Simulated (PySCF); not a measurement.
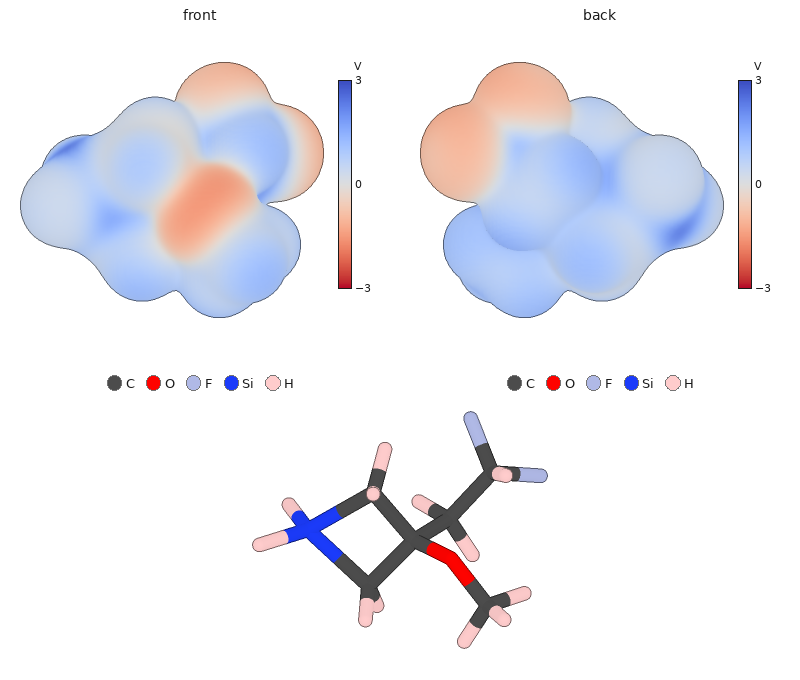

C6H12F2OSi (SMILES COC1(CC(F)F)C[SiH2]C1). The electrostatic potential painted on the density surface at 0.004 e/bohr³, seen from the front and from behind; red is negative and blue positive. The bare structure is drawn below in the same view.

Geometry: GFN2-xTB.

Method: PySCF 2.14.0, PBE0/pcSseg-1, SCF density, gas phase, non-relativistic.

Input file:

```
{"job": {"kind": "nmr", "xc": "PBE0", "basis": "pcSseg-1"}, "charge": 0, "multiplicity": 1}
C     -1.499300     1.391444    -1.362768
O     -0.703818     1.321203    -0.202265
C      0.183999     0.222432    -0.105056
C     -0.567090    -1.117027    -0.071152
C     -1.628639    -1.135712     1.017994
F     -2.701000    -1.882569     0.642565
F     -1.166848    -1.712529     2.156853
C      1.296183     0.191384    -1.184036
Si     2.636216    -0.011035     0.163096
C      1.060368     0.410388     1.152338
H     -2.321063     0.666690    -1.341918
H     -0.907909     1.234851    -2.270216
H     -1.916151     2.397386    -1.378234
H      0.144166    -1.924968     0.103044
H     -1.063613    -1.295350    -1.027276
H     -1.993574    -0.130105     1.275624
H      1.355714     1.152418    -1.691411
H      1.163873    -0.579281    -1.939853
H      3.118719    -1.382445     0.323950
H      3.721552     0.965512     0.168866
H      0.770131    -0.210893     1.993687
H      1.007674     1.447590     1.474632
```

Launched as:

```sh
OMP_NUM_THREADS=1 python probes_run.py task.json out
```

> Which sites attract a positive test charge, and which a negative one?

A positive charge is drawn to the negative regions and a negative charge to the positive ones. The most negative region (about −1.5 V, or −35 kcal/mol for a unit charge) lies over O2, the most positive (about +2.0 V, or +46 kcal/mol for a unit charge) over Si9. O2 is a likely acceptor of a hydrogen bond.

> What dipole moment does the calculation give?

Its dipole moment is 2.70 D.

The PBE0/pcSseg-1 NMR shielding run behind this (22 atoms in its input) took 3.1 min of wall time on one thread of Intel Xeon at 2.5 GHz, with a peak memory of 1.1 GiB. The host was shared with other jobs.
